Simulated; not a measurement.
Consider Rb2NiF6 (started from the K2PtCl6 type) (Fm-3m).

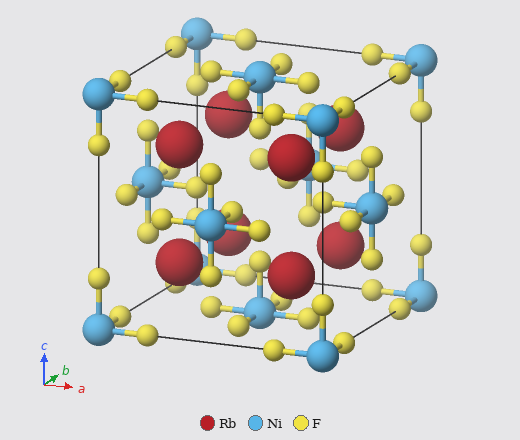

The structure (rubidium red, nickel blue, fluorine yellow). Some periodic images of atoms are drawn too.

The structure was built from a prototype and need not be the compound's stable phase.

```yaml
crystal:
  lattice:
    - [4.06271, 4.06271, 0.00000]
    - [0.00000, 4.06271, 4.06271]
    - [4.06271, 0.00000, 4.06271]
  atoms:
    - { symbol: Rb, position: [0.25000, 0.25000, 0.25000] }
    - { symbol: Rb, position: [0.75000, 0.75000, 0.75000] }
    - { symbol: Ni, position: [0.00000, 0.00000, 0.00000] }
    - { symbol: F, position: [0.21704, 0.21704, 0.78296] }
    - { symbol: F, position: [0.78296, 0.78296, 0.21704] }
    - { symbol: F, position: [0.21704, 0.78296, 0.21704] }
    - { symbol: F, position: [0.78296, 0.21704, 0.78296] }
    - { symbol: F, position: [0.78296, 0.21704, 0.21704] }
    - { symbol: F, position: [0.21704, 0.78296, 0.78296] }
```

The structure was relaxed with LDA. The structure type comes from a generator and need not be one that this composition takes. The structure was generated from a model, not taken from a measurement. The runs that relaxed it are not among those shown. The program's search for lower electronic states was switched off, so nothing shows that the state found is the lowest. PAW set soft_2, made with PBE.

A constrained-RPA run (non-magnetic LDA; Ni t2g, bands v3 to v1, 4×4×4 mesh, medium accuracy) builds 3 functions on bands 0.28 eV wide, with 6.0 electrons in the window. The bare on-site interaction is 15.9 eV and the bare J 0.45 eV.

Q: What U and J survive the screening?

On the Ni t2g shell, U = 5.45 eV (34 % of the bare value), U′ = 4.55 eV, J = 0.35 eV.

The parent state is non-magnetic and the interaction static (zero frequency); U depends on the window and the orbitals, so it belongs to this model alone.

Cost of the run (SCF and constrained RPA, LDA, Rb2NiF6, 9 atoms, k-mesh 8×8×8, cutoff 420 eV, screening k-mesh 4×4×4): 2.2 min of wall time on 4 threads of Arm Neoverse V1, shared host.

[Paths, hosts, dates, memory and timing lines, banners, echoed tables and standing remarks are left out of the program output.]

[Logs are printed without paths, hosts, clocks, repeated set-up lines and the standing remarks that a program may print on its own settings, such as how far it seeks lower states.]

[Runs of the session that timed out or met a known fault of the program may be left out.]

[Hosts, paths, dates, database ids (printed as entryN), source tags and the programs' standing remarks are cut or masked in the printed files.]
